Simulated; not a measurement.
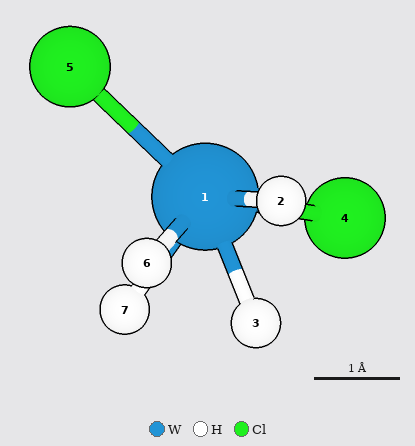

Fig. 1: The starting structure (ball-and-stick view, seen at a tilt; atoms are numbered from 1 in the order of the input). Sticks mark near contacts.

## Run report: WH4Cl2, molecular dynamics

System: WH4Cl2.
Method: RKS PBE-D4/def2-SVP.

One setting was made poor on purpose. It belongs to a series of runs on one base structure; here: dynamics from the start. Figures and captions count atoms from 1; the log counts them from 0 in places.

## Input
```yaml
crystal:
  periodic: [false, false, false]
  atoms:
    - { symbol: W, position_ang: [-0.400983, 0.400983, 0.0] }
    - { symbol: H, position_ang: [0.220975, -0.220975, 1.427365] }
    - { symbol: H, position_ang: [1.223497, -0.021158, 0.0] }
    - { symbol: Cl, position_ang: [0.537238, 2.492861, 0.0] }
    - { symbol: Cl, position_ang: [-2.492861, -0.537238, 0.0] }
    - { symbol: H, position_ang: [0.021158, -1.223497, 0.0] }
    - { symbol: H, position_ang: [0.220975, -0.220975, -1.427365] }
basis:
  gaussian: { orbitals: def2-SVP }
hamiltonian:
  xc: pbe
  dispersion: d4
md:
  timestep: 2.0
  n_steps: 40
  ensemble: nvt_nose_hoover
  temperature: 300.0
  initial_velocities: maxwell_boltzmann
  seed: 281509
  nose_hoover: { tau: 50.0, chain_length: 3 }
```

Run on 2 threads of Arm Neoverse V1, 24 GiB of memory available, shared host.

Command:
```bash
dft run input.yaml --threads 2 --pin off --max-ram 3072MiB --backend cpu --events-out ev --progress --plain --runs-dir out
```

## Output
```
Engine: dft, aarch64-unknown-linux-gnu
Functional definition: PBE
  parameter kappa = 0.804
  parameter beta = 0.06672455060314922
  exchange = pbe_x(kappa = kappa, mu = beta*pi^2/3)
  correlation = pbe_c(beta = beta)
929 factors; their error is unknown
mean field evaluation 1: about -26917.0234 eV, gradient 3.1e1 eV
mean field evaluation 2: about -26912.3277 eV, gradient 5.2e1 eV
mean field evaluation 4: about -26919.4713 eV, gradient 1.2e1 eV
mean field evaluation 8: about -26919.7476 eV, gradient 2.1e-1 eV
mean field evaluation 16: about -26919.7477 eV, gradient 4.4e-5 eV
mean field -26919.74770629 eV, -989.2824813456 hartree, gradient 1.4e-5 eV, S^2 0.000000; 0 other end points of the search recorded, 0 dependent functions left out
the calculation of the forces begins
reference -26919.74776311 eV, -989.2824834338 hartree; 26, 26 occupied and 62, 62 virtual orbitals, 929 factors
md step     0: t =     0.00 fs  T =   300.0 K  F+E_penalty+E_count = -26919.93493717 eV  E_kin = 0.193890 eV  conserved = -26919.74104718 eV  (30 SCF iters)
these checks for a lower state are left out or cut short: starts, cluster_reference, orbital_swaps, neighbouring_geometries, increment
929 factors; their error is unknown
mean field -26919.71589562 eV, -989.2813123254 hartree, gradient 1.8e-5 eV, S^2 0.000000; 0 other end points of the search recorded, 0 dependent functions left out
[... from here on the field's lines of each further geometry are left out, up to the last ...]
md step     1: t =     2.00 fs  T =   256.1 K  F+E_penalty+E_count = -26919.90261377 eV  E_kin = 0.165497 eV  conserved = -26919.73712683 eV  (30 SCF iters, 29 dispersion substeps)
md step     2: t =     4.00 fs  T =   185.8 K  F+E_penalty+E_count = -26919.85368006 eV  E_kin = 0.120101 eV  conserved = -26919.73366422 eV  (33 SCF iters, 29 dispersion substeps)
md step     3: t =     6.00 fs  T =   160.9 K  F+E_penalty+E_count = -26919.83884099 eV  E_kin = 0.104000 eV  conserved = -26919.73511711 eV  (32 SCF iters, 29 dispersion substeps)
md step     4: t =     8.00 fs  T =   155.1 K  F+E_penalty+E_count = -26919.83793188 eV  E_kin = 0.100228 eV  conserved = -26919.73830480 eV  (32 SCF iters, 29 dispersion substeps)
md step     5: t =    10.00 fs  T =   113.8 K  F+E_penalty+E_count = -26919.80870811 eV  E_kin = 0.073545 eV  conserved = -26919.73617636 eV  (32 SCF iters, 29 dispersion substeps)
md step     6: t =    12.00 fs  T =    85.9 K  F+E_penalty+E_count = -26919.78563311 eV  E_kin = 0.055525 eV  conserved = -26919.73155755 eV  (31 SCF iters, 29 dispersion substeps)
md step     7: t =    14.00 fs  T =   141.5 K  F+E_penalty+E_count = -26919.82594439 eV  E_kin = 0.091456 eV  conserved = -26919.73661370 eV  (32 SCF iters, 29 dispersion substeps)
md step     8: t =    16.00 fs  T =   198.7 K  F+E_penalty+E_count = -26919.86482588 eV  E_kin = 0.128449 eV  conserved = -26919.73970363 eV  (32 SCF iters, 29 dispersion substeps)
md step     9: t =    18.00 fs  T =   189.1 K  F+E_penalty+E_count = -26919.85364597 eV  E_kin = 0.122234 eV  conserved = -26919.73626501 eV  (31 SCF iters, 29 dispersion substeps)
md step    10: t =    20.00 fs  T =   167.1 K  F+E_penalty+E_count = -26919.83572420 eV  E_kin = 0.107979 eV  conserved = -26919.73415562 eV  (31 SCF iters, 29 dispersion substeps)
md step    11: t =    22.00 fs  T =   174.6 K  F+E_penalty+E_count = -26919.84130294 eV  E_kin = 0.112819 eV  conserved = -26919.73656703 eV  (32 SCF iters, 29 dispersion substeps)
md step    12: t =    24.00 fs  T =   165.1 K  F+E_penalty+E_count = -26919.83599326 eV  E_kin = 0.106730 eV  conserved = -26919.73918368 eV  (32 SCF iters, 29 dispersion substeps)
md step    13: t =    26.00 fs  T =   100.1 K  F+E_penalty+E_count = -26919.78787037 eV  E_kin = 0.064683 eV  conserved = -26919.73468783 eV  (30 SCF iters, 29 dispersion substeps)
md step    14: t =    28.00 fs  T =    67.3 K  F+E_penalty+E_count = -26919.76188664 eV  E_kin = 0.043476 eV  conserved = -26919.73103834 eV  (33 SCF iters, 29 dispersion substeps)
md step    15: t =    30.00 fs  T =   124.7 K  F+E_penalty+E_count = -26919.80369918 eV  E_kin = 0.080585 eV  conserved = -26919.73722175 eV  (32 SCF iters, 29 dispersion substeps)
md step    16: t =    32.00 fs  T =   174.0 K  F+E_penalty+E_count = -26919.83396260 eV  E_kin = 0.112448 eV  conserved = -26919.73813893 eV  (32 SCF iters, 29 dispersion substeps)
md step    17: t =    34.00 fs  T =   180.5 K  F+E_penalty+E_count = -26919.83113884 eV  E_kin = 0.116672 eV  conserved = -26919.73428330 eV  (32 SCF iters, 29 dispersion substeps)
md step    18: t =    36.00 fs  T =   211.0 K  F+E_penalty+E_count = -26919.84647728 eV  E_kin = 0.136371 eV  conserved = -26919.73366255 eV  (30 SCF iters, 29 dispersion substeps)
md step    19: t =    38.00 fs  T =   277.2 K  F+E_penalty+E_count = -26919.88844746 eV  E_kin = 0.179158 eV  conserved = -26919.73771884 eV  (31 SCF iters, 29 dispersion substeps)
md step    20: t =    40.00 fs  T =   296.3 K  F+E_penalty+E_count = -26919.89718917 eV  E_kin = 0.191495 eV  conserved = -26919.73997576 eV  (32 SCF iters, 29 dispersion substeps)
md step    21: t =    42.00 fs  T =   232.9 K  F+E_penalty+E_count = -26919.84420214 eV  E_kin = 0.150524 eV  conserved = -26919.73344729 eV  (31 SCF iters, 29 dispersion substeps)
md step    22: t =    44.00 fs  T =   199.6 K  F+E_penalty+E_count = -26919.81611013 eV  E_kin = 0.128997 eV  conserved = -26919.73149990 eV  (31 SCF iters, 29 dispersion substeps)
md step    23: t =    46.00 fs  T =   232.3 K  F+E_penalty+E_count = -26919.83865505 eV  E_kin = 0.150108 eV  conserved = -26919.73771122 eV  (31 SCF iters, 29 dispersion substeps)
md step    24: t =    48.00 fs  T =   231.0 K  F+E_penalty+E_count = -26919.83119305 eV  E_kin = 0.149309 eV  conserved = -26919.73631033 eV  (30 SCF iters, 29 dispersion substeps)
md step    25: t =    50.00 fs  T =   203.4 K  F+E_penalty+E_count = -26919.80389816 eV  E_kin = 0.131469 eV  conserved = -26919.73190267 eV  (31 SCF iters, 29 dispersion substeps)
md step    26: t =    52.00 fs  T =   233.7 K  F+E_penalty+E_count = -26919.81840050 eV  E_kin = 0.151047 eV  conserved = -26919.73202673 eV  (31 SCF iters, 29 dispersion substeps)
md step    27: t =    54.00 fs  T =   317.7 K  F+E_penalty+E_count = -26919.87170393 eV  E_kin = 0.205304 eV  conserved = -26919.73769875 eV  (31 SCF iters, 29 dispersion substeps)
md step    28: t =    56.00 fs  T =   340.7 K  F+E_penalty+E_count = -26919.88140799 eV  E_kin = 0.220184 eV  conserved = -26919.74034326 eV  (36 SCF iters, 29 dispersion substeps)
md step    29: t =    58.00 fs  T =   265.6 K  F+E_penalty+E_count = -26919.81749617 eV  E_kin = 0.171671 eV  conserved = -26919.73200348 eV  (30 SCF iters, 29 dispersion substeps)
md step    30: t =    60.00 fs  T =   226.7 K  F+E_penalty+E_count = -26919.78716847 eV  E_kin = 0.146512 eV  conserved = -26919.73251188 eV  (32 SCF iters, 29 dispersion substeps)
md step    31: t =    62.00 fs  T =   225.0 K  F+E_penalty+E_count = -26919.78700656 eV  E_kin = 0.145440 eV  conserved = -26919.73862066 eV  (32 SCF iters, 29 dispersion substeps)
md step    32: t =    64.00 fs  T =   153.5 K  F+E_penalty+E_count = -26919.73217850 eV  E_kin = 0.099186 eV  conserved = -26919.73440445 eV  (31 SCF iters, 29 dispersion substeps)
md step    33: t =    66.00 fs  T =    70.9 K  F+E_penalty+E_count = -26919.67063052 eV  E_kin = 0.045818 eV  conserved = -26919.72884312 eV  (32 SCF iters, 29 dispersion substeps)
md step    34: t =    68.00 fs  T =    91.8 K  F+E_penalty+E_count = -26919.68305536 eV  E_kin = 0.059350 eV  conserved = -26919.72968526 eV  (33 SCF iters, 29 dispersion substeps)
md step    35: t =    70.00 fs  T =   200.7 K  F+E_penalty+E_count = -26919.75672379 eV  E_kin = 0.129683 eV  conserved = -26919.73656988 eV  (32 SCF iters, 29 dispersion substeps)
md step    36: t =    72.00 fs  T =   265.0 K  F+E_penalty+E_count = -26919.79392964 eV  E_kin = 0.171256 eV  conserved = -26919.73776986 eV  (38 SCF iters, 29 dispersion substeps)
md step    37: t =    74.00 fs  T =   273.2 K  F+E_penalty+E_count = -26919.78440123 eV  E_kin = 0.176597 eV  conserved = -26919.72909902 eV  (30 SCF iters, 29 dispersion substeps)
md step    38: t =    76.00 fs  T =   346.5 K  F+E_penalty+E_count = -26919.83078499 eV  E_kin = 0.223963 eV  conserved = -26919.73487633 eV  (32 SCF iters, 29 dispersion substeps)
md step    39: t =    78.00 fs  T =   402.2 K  F+E_penalty+E_count = -26919.86362330 eV  E_kin = 0.259967 eV  conserved = -26919.73927612 eV  (36 SCF iters, 29 dispersion substeps)
the calculation of the forces begins
reference -26919.62281899 eV, -989.2778918221 hartree; 26, 26 occupied and 62, 62 virtual orbitals, 929 factors
929 factors; their error is unknown
mean field evaluation 352: about -26919.6792 eV, gradient 1.9e-1 eV
mean field -26919.62276185 eV, -989.2778897225 hartree, gradient 2.8e-5 eV, S^2 0.000000; 1 other end points of the search recorded, 0 dependent functions left out
the calculation of the forces begins
reference -26919.62281899 eV, -989.2778918221 hartree; 26, 26 occupied and 62, 62 virtual orbitals, 929 factors
md step    40: t =    80.00 fs  T =   342.1 K  F+E_penalty+E_count = -26919.81170090 eV  E_kin = 0.221099 eV  conserved = -26919.73306750 eV  (30 SCF iters, 31 dispersion substeps)
```

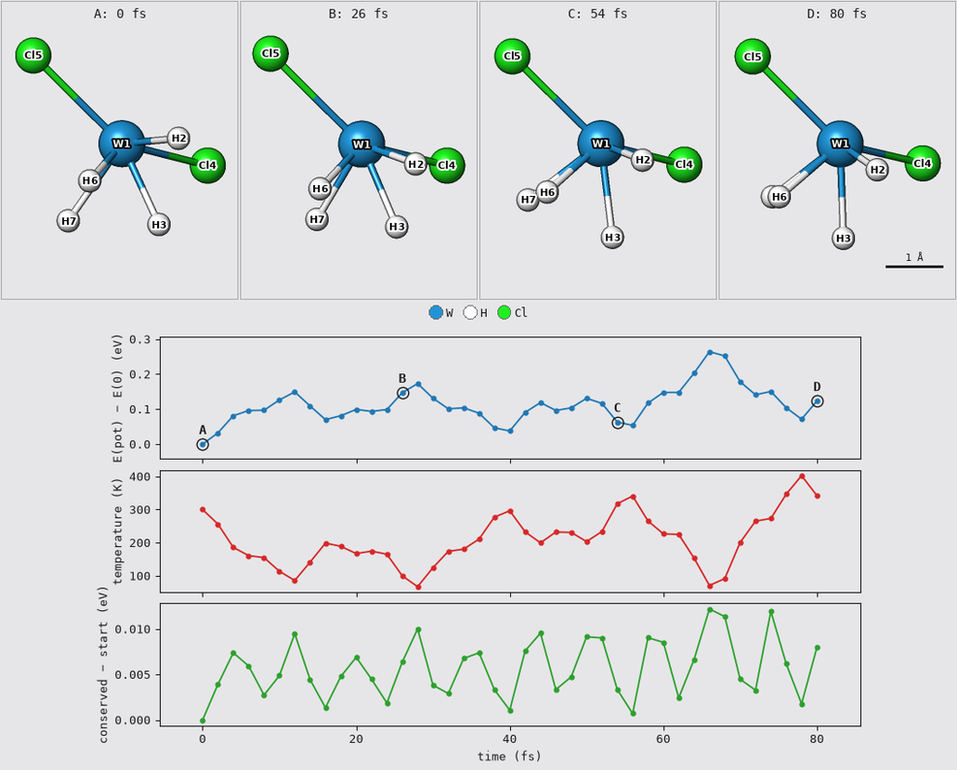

Fig. 2: Frames of the molecular dynamics (ball-and-stick, seen at a tilt) above the curves, on which the letters mark them. The trajectory kept here has 41 frames over 80 fs. The temperature starts at 300 K, ranges from 67 to 402 K and averages 245 K over the second half. The potential energy ends 0.123 eV above its first value. The conserved quantity stays within 0.012 eV. After an unweighted best fit of the last frame on the first, the root-mean-square displacement is 0.17 Å.

```
Total energy: -26919.81175803 eV, -989.2848352040 hartree
Atom 0 at    -0.390875     0.381862     0.039066 Å, force     0.649709     0.399838    -1.371358 eV/Å
Atom 1 at     0.477955    -0.595523     1.115879 Å, force     0.244636    -0.175544    -0.221028 eV/Å
Atom 2 at     1.081503     0.078529    -0.714336 Å, force     0.127466     0.027095     0.307853 eV/Å
Atom 3 at     0.474001     2.505817    -0.074503 Å, force    -0.088085     0.051280     0.093191 eV/Å
Atom 4 at    -2.469723    -0.459448    -0.072808 Å, force    -0.773163    -0.196241     0.027895 eV/Å
Atom 5 at    -0.041960    -1.093771    -0.662475 Å, force    -0.061472    -0.152293     0.208802 eV/Å
Atom 6 at    -0.264139     0.220060    -1.683288 Å, force    -0.099092     0.045864     0.954645 eV/Å
Dipole moment:    -0.195400     0.119352     0.185879 e Å
```

## Trajectory as extended XYZ (Å, eV, eV/Å), 14 of the 41 frames kept, from step=0 to step=40
```
7
Properties=species:S:1:pos:R:3:forces:R:3 step=0 time_fs=0.0 energy=-26919.93494 temperature=300.0
W    -0.4010    0.4010    0.0000   -0.0054   0.0054   0.0000
H     0.2210   -0.2210    1.4274    0.0005  -0.0005   0.0005
H     1.2235   -0.0212    0.0000    0.0003  -0.0038   0.0000
Cl    0.5372    2.4929    0.0000   -0.0003  -0.0005   0.0000
Cl   -2.4929   -0.5372    0.0000    0.0005   0.0003   0.0000
H     0.0212   -1.2235    0.0000    0.0038  -0.0003   0.0000
H     0.2210   -0.2210   -1.4274    0.0005  -0.0005  -0.0005
7
Properties=species:S:1:pos:R:3:forces:R:3 step=3 time_fs=6.0 energy=-26919.83884 temperature=160.9
W    -0.3986    0.3987    0.0034    0.0596   0.3609  -1.1037
H     0.1904   -0.1172    1.4829    0.3429  -0.3442  -0.0410
H     1.2450    0.0224   -0.1279   -0.1537   0.0053   0.2727
Cl    0.5400    2.5004   -0.0054   -0.1471  -0.1709  -0.0189
Cl   -2.5118   -0.5405   -0.0044    0.3222   0.0615  -0.0206
H     0.0945   -1.1960   -0.1331   -0.0936  -0.1105   0.1885
H     0.2826   -0.1388   -1.4977   -0.3305   0.1981   0.7229
7
Properties=species:S:1:pos:R:3:forces:R:3 step=6 time_fs=12.0 energy=-26919.78563 temperature=85.9
W    -0.3962    0.3972    0.0053   -0.7869   0.7650   1.2541
H     0.2617   -0.1168    1.5054    0.1281  -0.1646  -0.5934
H     1.2296    0.0635   -0.1694    0.1651  -0.1241   0.2863
Cl    0.5414    2.5063   -0.0110   -0.2563  -0.2784  -0.0439
Cl   -2.5278   -0.5431   -0.0089    0.5148   0.0928  -0.0535
H     0.1338   -1.1955   -0.2069   -0.2257   0.1024   0.1756
H     0.2686   -0.0143   -1.4022    0.4609  -0.3931  -1.0252
7
Properties=species:S:1:pos:R:3:forces:R:3 step=9 time_fs=18.0 energy=-26919.85365 temperature=189.1
W    -0.3949    0.3969    0.0087    0.0828   0.4988  -0.9561
H     0.3855   -0.1811    1.3635    0.0985  -0.1867   0.1381
H     1.2496    0.0666   -0.1174   -0.1134  -0.1126   0.0691
Cl    0.5404    2.5096   -0.0171   -0.2616  -0.3007   0.0281
Cl   -2.5389   -0.5449   -0.0141    0.6659   0.1695  -0.0166
H     0.1056   -1.1781   -0.2220   -0.0392  -0.2114   0.0840
H     0.3403    0.0242   -1.5096   -0.4330   0.1431   0.6534
7
Properties=species:S:1:pos:R:3:forces:R:3 step=12 time_fs=24.0 energy=-26919.83599 temperature=165.1
W    -0.3936    0.3976    0.0109    0.0552  -0.0777   0.1820
H     0.5308   -0.2982    1.2395   -0.3556   0.1766   0.1843
H     1.2434    0.0317   -0.0456   -0.0456  -0.0568  -0.3113
Cl    0.5368    2.5100   -0.0229   -0.2044  -0.2858   0.0855
Cl   -2.5436   -0.5450   -0.0195    0.7213   0.2472  -0.0353
H     0.0558   -1.2130   -0.2093   -0.0394   0.0539  -0.0491
H     0.3051    0.0871   -1.4762   -0.1315  -0.0575  -0.0562
7
Properties=species:S:1:pos:R:3:forces:R:3 step=15 time_fs=30.0 energy=-26919.80370 temperature=124.7
W    -0.3922    0.3981    0.0135   -0.3539  -0.3078   0.7964
H     0.5692   -0.3657    1.1808   -0.4165   0.2814   0.2160
H     1.2232   -0.0246   -0.0726    0.0634   0.0116  -0.4058
Cl    0.5311    2.5076   -0.0282   -0.1042  -0.2270   0.0953
Cl   -2.5415   -0.5426   -0.0254    0.6922   0.2957  -0.0313
H    -0.0066   -1.2370   -0.2125    0.0113   0.1590  -0.1391
H     0.2313    0.1290   -1.4799    0.1078  -0.2129  -0.5315
7
Properties=species:S:1:pos:R:3:forces:R:3 step=18 time_fs=36.0 energy=-26919.84648 temperature=211.0
W    -0.3915    0.3983    0.0174   -0.2307  -0.1463  -1.2657
H     0.4826   -0.3547    1.2054    0.1098  -0.1298   0.3992
H     1.2096   -0.0758   -0.2298   -0.2204   0.1474  -0.0380
Cl    0.5242    2.5029   -0.0327    0.0046  -0.1150   0.0498
Cl   -2.5323   -0.5373   -0.0318    0.5846   0.3075   0.0301
H    -0.0642   -1.2195   -0.2624    0.1528  -0.1264  -0.1330
H     0.1723    0.1101   -1.6109   -0.4007   0.0626   0.9577
7
Properties=species:S:1:pos:R:3:forces:R:3 step=22 time_fs=44.0 energy=-26919.81611 temperature=199.6
W    -0.3915    0.3978    0.0208   -0.9920  -0.1772   1.3792
H     0.3851   -0.3736    1.3498    0.0802  -0.0462  -0.5982
H     1.1283   -0.0804   -0.4588    0.2881   0.0861   0.2626
Cl    0.5145    2.4946   -0.0386    0.0685   0.0568  -0.0778
Cl   -2.5108   -0.5251   -0.0404    0.2386   0.2391   0.0100
H    -0.0772   -1.2170   -0.3929    0.0322   0.1998   0.1086
H    -0.0436    0.0671   -1.5140    0.2845  -0.3585  -1.0844
7
Properties=species:S:1:pos:R:3:forces:R:3 step=25 time_fs=50.0 energy=-26919.80390 temperature=203.4
W    -0.3934    0.3970    0.0250   -0.3080  -0.3036  -1.5058
H     0.3510   -0.4216    1.2865    0.3504  -0.3630  -0.0856
H     1.1379   -0.0404   -0.5393   -0.0260   0.1832   0.3074
Cl    0.5075    2.4886   -0.0439    0.1173   0.2297  -0.0334
Cl   -2.4906   -0.5125   -0.0471   -0.1153   0.1240   0.0446
H    -0.0630   -1.1665   -0.4640    0.1032  -0.2079   0.2679
H    -0.1568   -0.0561   -1.6464   -0.1215   0.3377   1.0049
7
Properties=species:S:1:pos:R:3:forces:R:3 step=28 time_fs=56.0 energy=-26919.88141 temperature=340.7
W    -0.3960    0.3955    0.0274    0.3127  -0.4081   0.3762
H     0.4164   -0.5747    1.1635   -0.0506   0.1083  -0.1481
H     1.1535    0.0568   -0.5276    0.0262  -0.0195  -0.0414
Cl    0.5013    2.4845   -0.0499    0.0873   0.3685  -0.0047
Cl   -2.4705   -0.4980   -0.0537   -0.5735  -0.0989   0.0654
H    -0.0158   -1.1658   -0.4500    0.0440  -0.0271   0.1918
H    -0.2981   -0.0964   -1.5388    0.1539   0.0768  -0.4392
7
Properties=species:S:1:pos:R:3:forces:R:3 step=31 time_fs=62.0 energy=-26919.78701 temperature=225.0
W    -0.3981    0.3932    0.0304    1.1026  -0.5666   0.2747
H     0.4764   -0.7064    0.9982   -0.2381   0.3935   0.1910
H     1.1756    0.1531   -0.5242   -0.0303  -0.2268  -0.1959
Cl    0.4956    2.4839   -0.0562   -0.0142   0.4293   0.0250
Cl   -2.4550   -0.4838   -0.0599   -0.9970  -0.3349   0.1488
H     0.0476   -1.1767   -0.3764   -0.0909   0.1413  -0.1889
H    -0.4009   -0.1075   -1.5485    0.2680   0.1642  -0.2547
7
Properties=species:S:1:pos:R:3:forces:R:3 step=34 time_fs=68.0 energy=-26919.68306 temperature=91.8
W    -0.3984    0.3899    0.0339    1.3479  -0.0758  -1.5031
H     0.4761   -0.7309    0.9005    0.1384   0.0116   0.7221
H     1.1815    0.1815   -0.5794   -0.2744  -0.1911   0.0104
Cl    0.4895    2.4874   -0.0627   -0.0688   0.3985   0.0768
Cl   -2.4485   -0.4720   -0.0651   -1.1976  -0.4540   0.1700
H     0.0857   -1.1538   -0.3628   -0.1527  -0.1113  -0.4629
H    -0.4167   -0.0662   -1.6490    0.2071   0.4220   0.9867
7
Properties=species:S:1:pos:R:3:forces:R:3 step=37 time_fs=74.0 energy=-26919.78440 temperature=273.2
W    -0.3960    0.3861    0.0357    1.3849  -0.1216   1.6095
H     0.4953   -0.7187    1.0065   -0.1810   0.4099  -0.0753
H     1.1128    0.1454   -0.6446    0.1653  -0.0822  -0.0486
Cl    0.4823    2.4951   -0.0688   -0.0785   0.2638   0.0690
Cl   -2.4534   -0.4640   -0.0690   -1.1232  -0.3920   0.0145
H     0.0677   -1.1464   -0.4919   -0.2919   0.1956  -0.0872
H    -0.3607    0.0964   -1.5246    0.1244  -0.2736  -1.4818
7
Properties=species:S:1:pos:R:3:forces:R:3 step=40 time_fs=80.0 energy=-26919.81170 temperature=342.1
W    -0.3909    0.3819    0.0391    0.6497   0.3998  -1.3714
H     0.4780   -0.5955    1.1159    0.2446  -0.1755  -0.2210
H     1.0815    0.0785   -0.7143    0.1275   0.0271   0.3079
Cl    0.4740    2.5058   -0.0745   -0.0881   0.0513   0.0932
Cl   -2.4697   -0.4594   -0.0728   -0.7732  -0.1962   0.0279
H    -0.0420   -1.0938   -0.6625   -0.0615  -0.1523   0.2088
H    -0.2641    0.2201   -1.6833   -0.0991   0.0459   0.9546
```

## Results in brief

```csv
quantity,value
outcome,finished
mean temperature over the second half,245 K
trajectory,"40 steps, 80 fs"
ensemble,nvt_nose_hoover
temperature in the input,300.0 K
time step,2.0 fs
potential energy (last step),−26919.8118 eV
mean-field energy (last step),−26919.6228 eV
largest force (length of the vector) (last step),1.569 eV/Å
wall time,88 s (CPU time 2.4 min)
peak memory,0.13 GiB
```

## Remarks

A deliberately poor setting: time step. So short a trajectory is not equilibrated.
